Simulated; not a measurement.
# PbF2 (model cell, started as rutile), mode at q = (0, 0, -0.5) of 59.6i cm⁻¹, pattern of space group no. 96: energy from the parent against largest atomic shift, fitted and tested on a withheld row

System: PbF2 (model cell, started as rutile), mode at q = (0, 0, -0.5) of 59.6i cm⁻¹, pattern of space group no. 96, 4 Pb and 8 F in the cell. Cell as run: a = 5.596, b = 5.596, c = 7.776 Å, angles 90.0, 90.0, 90.0°, 12 atoms. From the study “PbF2 (model cell, started as rutile): following an unstable mode”.

Method: DFT PBEsol, scalar-relativistic, plane waves, PAW. Settings shared by all rows: cutoff 420 eV. Each path keeps the symmetry of its pattern, so a lower phase may lie along a pattern not tried. The volume moved by more than a tenth on the k mesh of the start, so the energy gain is rough. Spin-orbit coupling is left out, which can matter for the heavy elements here. The starting cell was built on a prototype and not taken from a measurement, so the phase need not exist.

The table, with one value held back:

| largest atomic shift (Å) | energy from the parent (meV/atom) |
| --- | --- |
| 0 | 0.00 |
| 0.04 | ? |
| 0.08 | -0.61 |
| 0.14 | -1.70 |
| 0.22 | -3.36 |
| 0.32 | -4.04 |
| 0.45 | 1.44 |
| 0.6 | 22.84 |

Fit the rows given and predict the energy from the parent at largest atomic shift = 0.04 Å.

**Law.** Measured from the parent, where it is zero, the energy is expanded in even powers of the amplitude, as for a mode whose two signs are alike. In symbols, E = c2 u² + c4 u⁴ + c6 u⁶, with energy from the parent in meV/atom.

**Fit.** Least squares on 6 rows gives c2 = -96.9904, c4 = 602.793 and c6 = -436.534.

```csv
largest atomic shift (Å),computed,fit,computed − fit
0.08,-0.61,-0.596,-0.014
0.14,-1.70,-1.673,-0.027
0.22,-3.36,-3.332,-0.028
0.32,-4.04,-4.080,0.040
0.45,1.44,1.453,-0.013
0.6,22.84,22.838,0.002
```

The quadratic term is negative, so the parent is unstable along this mode; the fit's minimum lies at u = 0.298 Å, 4.17 meV/atom down.

**Prediction.** At largest atomic shift = 0.04 Å the law predicts -0.154 meV/atom. The computed value is -0.16 meV/atom, within one unit of its last digit of the prediction. The row lies between zero, where the law vanishes, and the first fitted row, so this is an interpolation. The miss is of the size of the rounding of the printed values.

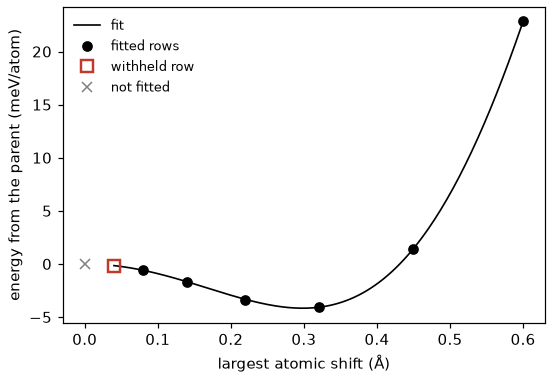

The rows, the fitted law and the withheld row.

Wall times in the study that this comes from, which may hold more runs than are used here (PBEsol, PbF2, cutoff 420 eV), all on 8 threads of Arm Neoverse V2, shared host:

| run | atoms | k-mesh | q-mesh | runs | wall time |
| --- | --- | --- | --- | --- | --- |
| SCF | 6 | 4×4×6 | – | 1 | 0.96 s |
| cell relaxation | 6 | 4×4×6 | – | 2 | 3.5 to 7.2 s each |
| DFPT phonons and Raman tensors | 6 | 4×4×6 | – | 1 | 2.1 min |
| DFPT phonons | 6 | 4×4×6 | 1×1×2 | 1 | 18 s |
| SCF | 12 | 4×4×4 | – | 23 | 2.1 to 3 s each |
| cell relaxation | 12 | 4×4×4 | – | 2 | 37 to 45 s each |

[Logs are printed without paths, hosts, clocks, repeated set-up lines and the standing remarks that a program may print on its own settings, such as how far it seeks lower states.]

[Hosts, paths, dates, database ids (printed as entryN), source tags and the programs' standing remarks are cut or masked in the printed files.]
